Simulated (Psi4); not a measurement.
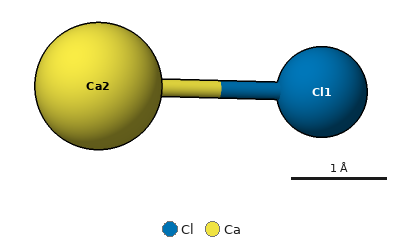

Fig. 1: The structure (ball-and-stick view, seen at a tilt; atoms are numbered from 1 in the order of the input). Sticks mark near contacts. Bond lengths as drawn: Ca–Cl 2.43 Å.

## CaCl: energy and gradient calculation

CaCl (calcium monochloride), multiplicity 4, computed with B3LYP/cc-pVTZ, UKS (Psi4 1.11).

The run did not end well. The geometry is that of the parent species in another charge or spin state. The geometry comes from this level: PBE0-D4/def2-TZVP.

### Input file (cacl.in)
```
memory 2.2 GB

molecule system {
  0 4
  Cl     0.00000000     0.00000000    -0.06190743
  Ca     0.00000000     0.00000000     4.52993808
  units bohr
  symmetry c1
}

set globals {
  reference            uks
  puream               true
  e_convergence        1e-09
  d_convergence        1e-08
  scf_type             pk
  dft_radial_points    99
  dft_spherical_points 590
  maxiter              100
}

e_tot, wfn = gradient("b3lyp/cc-pVTZ", return_wfn=True)
print_variables()
```

Command:
```bash
psi4 -i cacl.in -o cacl.out -n 1
```

### The program's output
```
Psi4 1.11 release

gradient() will perform analytic gradient computation.

   => Loading Basis Set <=

    Name: CC-PVTZ
    Role: ORBITAL
    Keyword: BASIS

         ---------------------------------------------------------
                                   SCF
                              UKS Reference
                        1 Threads,   2098 MiB Core
         ---------------------------------------------------------

  ==> Geometry <==

    Molecular point group: c1
    Full point group: C_inf_v

    Geometry (in Bohr), charge = 0, multiplicity = 4:

       Center              X                  Y                   Z               Mass
    ------------   -----------------  -----------------  -----------------  -----------------
         CL           0.000000000000     0.000000000000    -2.448932447325    34.968852682000
         CA           0.000000000000     0.000000000000     2.142913062675    39.962590863000

  Running in c1 symmetry.

  Rotational constants: A = ************  B =      0.15309  C =      0.15309 [cm^-1]
  Rotational constants: A = ************  B =   4589.54336  C =   4589.54336 [MHz]
  Nuclear repulsion =   74.044302940845228

  Charge       = 0
  Multiplicity = 4
  Electrons    = 37
  Nalpha       = 20
  Nbeta        = 17

  ==> Algorithm <==

  SCF Algorithm Type is PK.
  DIIS enabled.
  MOM disabled.
  Fractional occupation disabled.
  Guess Type is SAD.
  Energy threshold   = 1.00e-09
  Density threshold  = 1.00e-08
  Integral threshold = 1.00e-12

  ==> Primary Basis <==

  Basis Set: CC-PVTZ
    Blend: CC-PVTZ
    Number of shells: 27
    Number of basis functions: 77
    Number of Cartesian functions: 88
    Spherical Harmonics?: true
    Max angular momentum: 3

  ==> DFT Potential <==

   => LibXC <=

    Version 7.1.2

   => Composite Functional: B3LYP <=

    B3LYP Hyb-GGA Exchange-Correlation Functional

    Deriv               =              1
    GGA                 =           TRUE
    Meta                =          FALSE

    Exchange Hybrid     =           TRUE
    MP2 Hybrid          =          FALSE

   => Exchange Functionals <=

    0.0800   Slater exchange
    0.7200         Becke 88

   => Exact (HF) Exchange <=

    0.2000               HF

   => Correlation Functionals <=

    0.1900   Vosko, Wilk & Nusair (VWN5_RPA)
    0.8100   Lee, Yang & Parr

   => LibXC Density Thresholds  <==

    XC_HYB_GGA_XC_B3LYP:  1.00E-15

   => Molecular Quadrature <=

    Radial Scheme          =       TREUTLER
    Pruning Scheme         =           NONE
    Nuclear Scheme         =       TREUTLER

    Blocking Scheme        =         OCTREE
    BS radius alpha        =              1
    Pruning alpha          =              1
    Radial Points          =             99
    Spherical Points       =            590
    Total Points           =         111658
    Total Blocks           =            994
    Max Points             =            253
    Max Functions          =             77
    Weights Tolerance      =       1.00E-15

  ==> Integral Setup <==

  Using in-core PK algorithm.
   Calculation information:
      Number of atoms:                   2
      Number of AO shells:              27
      Number of primitives:            179
      Number of atomic orbitals:        88
      Number of basis functions:        77

      Integral cutoff                 1.00e-12
      Number of threads:                 1

  Performing in-core PK
  Using 9021012 doubles for integral storage.
  We computed 71631 shell quartets total.
  Whereas there are 71631 unique shell quartets.

  ==> DiskJK: Disk-Based J/K Matrices <==

    J tasked:                  Yes
    K tasked:                  Yes
    wK tasked:                  No
    Memory [MiB]:             1345
    Schwarz Cutoff:          1E-12

  Cached 100.0% of DFT collocation blocks in 0.223 [GiB].

  Minimum eigenvalue in the overlap matrix is 5.1577611319E-03.
  Reciprocal condition number of the overlap matrix is 1.4389085712E-03.
    Using symmetric orthogonalization.

  ==> Pre-Iterations <==

  SCF Guess: Superposition of Atomic Densities via on-the-fly atomic UHF (no occupation information).

   -------------------------
    Irrep   Nso     Nmo
   -------------------------
     A         77      77
   -------------------------
    Total      77      77
   -------------------------

  ==> Iterations <==

                        Total Energy        Delta E     RMS |[F,P]|

   @UKS iter SAD: -1137.51567045742968   -1.13752e+03   0.00000e+00
   @UKS iter   1: -1137.55682999213377   -4.11595e-02   5.11195e-03 ADIIS/DIIS
   @UKS iter   2: -1137.49411100003772    6.27190e-02   6.38691e-03 ADIIS/DIIS
   @UKS iter   3: -1137.66527927827838   -1.71168e-01   8.05210e-04 ADIIS/DIIS
   @UKS iter   4: -1137.66922965805520   -3.95038e-03   3.21664e-04 ADIIS/DIIS
   @UKS iter   5: -1137.66946403387851   -2.34376e-04   1.33451e-04 ADIIS/DIIS
   @UKS iter   6: -1137.66956251130023   -9.84774e-05   4.03198e-05 DIIS
   @UKS iter   7: -1137.66962095130657   -5.84400e-05   1.90074e-05 DIIS
   @UKS iter   8: -1137.66963862080365   -1.76695e-05   1.98946e-05 DIIS
   @UKS iter   9: -1137.66951544401036    1.23177e-04   8.38793e-06 DIIS
   @UKS iter  10: -1137.66950417336739    1.12706e-05   5.56720e-06 DIIS
   @UKS iter  11: -1137.66950447912336   -3.05756e-07   2.51426e-06 DIIS
   @UKS iter  12: -1137.66950453759750   -5.84741e-08   1.41813e-06 DIIS
   @UKS iter  13: -1137.66950459385589   -5.62584e-08   9.53762e-07 DIIS
   @UKS iter  14: -1137.66950467832226   -8.44664e-08   9.28034e-07 DIIS
   @UKS iter  15: -1137.66950490309500   -2.24773e-07   9.11466e-07 DIIS
   @UKS iter  16: -1137.66950574394309   -8.40848e-07   8.14663e-07 DIIS
   @UKS iter  17: -1137.66950650975286   -7.65810e-07   5.94079e-07 DIIS
   @UKS iter  18: -1137.66950669238531   -1.82632e-07   4.86593e-07 DIIS
   @UKS iter  19: -1137.66950703967473   -3.47289e-07   7.19606e-07 DIIS
   @UKS iter  20: -1137.66950704110718   -1.43245e-09   3.52042e-07 DIIS
   @UKS iter  21: -1137.66950704376495   -2.65777e-09   1.98926e-07 DIIS
   @UKS iter  22: -1137.66950704392298   -1.58025e-10   1.72391e-07 DIIS
   @UKS iter  23: -1137.66950704348960    4.33374e-10   1.39633e-07 DIIS
   @UKS iter  24: -1137.66950704332157    1.68029e-10   1.49903e-08 DIIS
   @UKS iter  25: -1137.66950704330952    1.20508e-11   3.62136e-09 DIIS
  Energy and wave function converged.

  ==> Post-Iterations <==

   Electrons on quadrature grid:
      Nalpha   =   20.0000003287 ; deviation = 3.287e-07
      Nbeta    =   17.0000002224 ; deviation = 2.224e-07
      Ntotal   =   37.0000005511 ; deviation = 5.511e-07

   @Spin Contamination Metric:   3.168628537E-03
   @S^2 Expected:                3.750000000E+00
   @S^2 Observed:                3.753168629E+00
   @S   Expected:                1.500000000E+00
   @S   Observed:                1.500000000E+00

    Orbital Energies [Eh]
    ---------------------

    Alpha Occupied:

       1A   -145.298270     2A   -101.679318     3A    -15.333107
       4A    -12.467678     5A    -12.464949     6A    -12.464766
       7A     -9.582658     8A     -7.356598     9A     -7.334191
      10A     -7.333705    11A     -1.727246    12A     -1.024642
      13A     -1.005514    14A     -1.004732    15A     -0.914850
      16A     -0.480055    17A     -0.438492    18A     -0.425652
      19A     -0.125924    20A     -0.058786

    Alpha Virtual:

      21A     -0.032974    22A     -0.029660    23A     -0.024426
      24A      0.010570    25A      0.014070    26A      0.016351
      27A      0.019018    28A      0.051647    29A      0.074371
      30A      0.079137    31A      0.085741    32A      0.097385
      33A      0.100310    34A      0.102320    35A      0.114032
      36A      0.150216    37A      0.263655    38A      0.293940
      39A      0.295569    40A      0.304395    41A      0.317597
      42A      0.371354    43A      0.373338    44A      0.393465
      45A      0.422611    46A      0.423360    47A      0.473274
      48A      0.489221    49A      0.492140    50A      0.494279
      51A      0.494879    52A      0.499461    53A      0.524845
      54A      0.533224    55A      0.644955    56A      0.647205
      57A      0.686942    58A      0.701406    59A      0.708902
      60A      0.728214    61A      1.087687    62A      1.791716
      63A      1.791798    64A      1.870584    65A      1.906726
      66A      1.911109    67A      1.948058    68A      1.949155
      69A      1.980876    70A      1.984973    71A      2.077299
      72A      2.113053    73A      2.136218    74A      2.157153
      75A      2.178399    76A      2.391821    77A      4.872764

    Beta Occupied:

       1A   -145.297538     2A   -101.672346     3A    -15.329301
       4A    -12.466212     5A    -12.461021     6A    -12.460907
       7A     -9.575782     8A     -7.334151     9A     -7.329961
      10A     -7.329640    11A     -1.709800    12A     -1.014714
      13A     -0.980972    14A     -0.980517    15A     -0.863038
      16A     -0.422244    17A     -0.409912

    Beta Virtual:

      18A     -0.315407    19A     -0.061983    20A     -0.011607
      21A     -0.001834    22A     -0.001456    23A      0.028878
      24A      0.029497    25A      0.030400    26A      0.033899
      27A      0.035372    28A      0.066520    29A      0.092474
      30A      0.092550    31A      0.111169    32A      0.119305
      33A      0.119869    34A      0.123760    35A      0.128850
      36A      0.164439    37A      0.277032    38A      0.325363
      39A      0.329415    40A      0.338277    41A      0.338758
      42A      0.386694    43A      0.405061    44A      0.407866
      45A      0.461356    46A      0.461380    47A      0.507719
      48A      0.508187    49A      0.509089    50A      0.511158
      51A      0.514597    52A      0.539469    53A      0.547402
      54A      0.548958    55A      0.668229    56A      0.669289
      57A      0.708566    58A      0.714689    59A      0.739080
      60A      0.739179    61A      1.106012    62A      1.831676
      63A      1.834440    64A      1.914477    65A      1.914759
      66A      1.934224    67A      2.001342    68A      2.002807
      69A      2.015812    70A      2.018063    71A      2.119316
      72A      2.119933    73A      2.169687    74A      2.186353
      75A      2.188089    76A      2.403310    77A      4.891833

    Final Occupation by Irrep:
              A
    DOCC [    17 ]
    SOCC [     3 ]
    NA   [    20 ]
    NB   [    17 ]

  @UKS Final Energy: -1137.66950704330952

   => Energetics <=

    Nuclear Repulsion Energy =             74.0443029408452276
    One-Electron Energy =               -1710.4832421929818338
    Two-Electron Energy =                 550.6038466376542146
    DFT Exchange-Correlation Energy =     -51.8344144288270741
    Empirical Dispersion Energy =           0.0000000000000000
    VV10 Nonlocal Energy =                  0.0000000000000000
    Total Energy =                      -1137.6695070433095225

  UHF NO Occupations:
  HONO-2 :   18  A 1.0000000
  HONO-1 :   19  A 1.0000000
  HONO-0 :   20  A 1.0000000
  LUNO+0 :   21  A 0.0012134
  LUNO+1 :   22  A 0.0001460
  LUNO+2 :   23  A 0.0001378
  LUNO+3 :   24  A 0.0000370

Computation Completed

Properties will be evaluated at   0.000000,   0.000000,   0.000000 [a0]

Properties computed using the SCF density matrix

 Multipole Moments:

 ------------------------------------------------------------------------------------
     Multipole            Electronic (a.u.)      Nuclear  (a.u.)        Total (a.u.)
 ------------------------------------------------------------------------------------

 L = 1.  Multiply by 2.5417464519 to convert [e a0] to [Debye]
 Dipole X            :         -0.0000000            0.0000000           -0.0000000
 Dipole Y            :          0.0000000            0.0000000            0.0000000
 Dipole Z            :         -2.0828399            1.2264096           -0.8564302
 Magnitude           :                                                    0.8564302

 ------------------------------------------------------------------------------------

	total time  =        107 seconds =       1.78 minutes

         ------------------------------------------------------------
                                   SCF GRAD
         ------------------------------------------------------------

  ==> Geometry <==

    Molecular point group: c1
    Full point group: C_inf_v

    Geometry (in Bohr), charge = 0, multiplicity = 4:

       Center              X                  Y                   Z               Mass
    ------------   -----------------  -----------------  -----------------  -----------------
         CL           0.000000000000     0.000000000000    -2.448932447325    34.968852682000
         CA           0.000000000000     0.000000000000     2.142913062675    39.962590863000

  Nuclear repulsion =   74.044302940845228

  ==> Basis Set <==

  Basis Set: CC-PVTZ
    Blend: CC-PVTZ
    Number of shells: 27
    Number of basis functions: 77
    Number of Cartesian functions: 88
    Spherical Harmonics?: true
    Max angular momentum: 3

  ==> DirectJKGrad: Integral-Direct SCF Gradients <==

    Gradient:                    1
    J tasked:                  Yes
    K tasked:                  Yes
    wK tasked:                  No
    Integrals threads:           1
    Schwarz Cutoff:          1E-12
```

### Outcome

| quantity | value |
| --- | --- |
| outcome | stopped at the time limit |
| hardware | 1 thread of Intel Xeon @ 2.50GHz (Skylake/Cascade Lake), 189 GiB of memory available, shared host |
| wall time | 3.5 min |
| peak memory | 1.3 GiB |

### Diagnosis

The run was cut off by its time limit, so the output is incomplete.
